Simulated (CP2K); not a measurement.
# Cyanamide: bond lengths and angles

Cyanamide (CH₂N₂), its geometry optimised with PBE in CP2K. Hydrogen atoms carry no label.

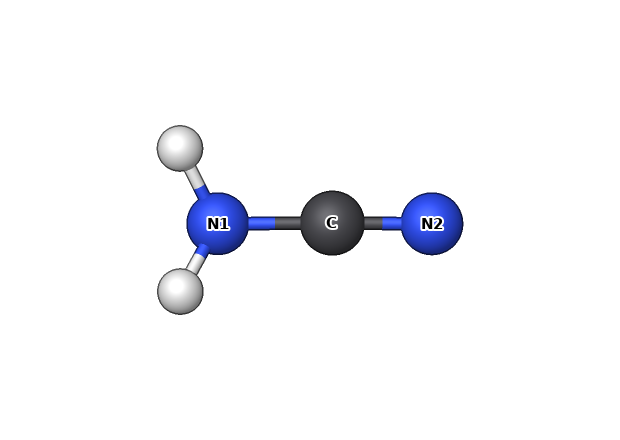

Among the bonds without hydrogen the shortest is a C–N bond with 1.171 Å, the longest an N–C bond with 1.349 Å.

| bond | length (Å) |
| --- | --- |
| N1–C | 1.349 |
| C–N2 | 1.171 |

```
  angle  degrees
N1–C–N2    176.8
```

The run (CP2K, relaxation, PBE, CH2N2, 5 atoms, basis TZV2P-MOLOPT) took 88 s on 2 threads of Arm Neoverse V2, shared host.
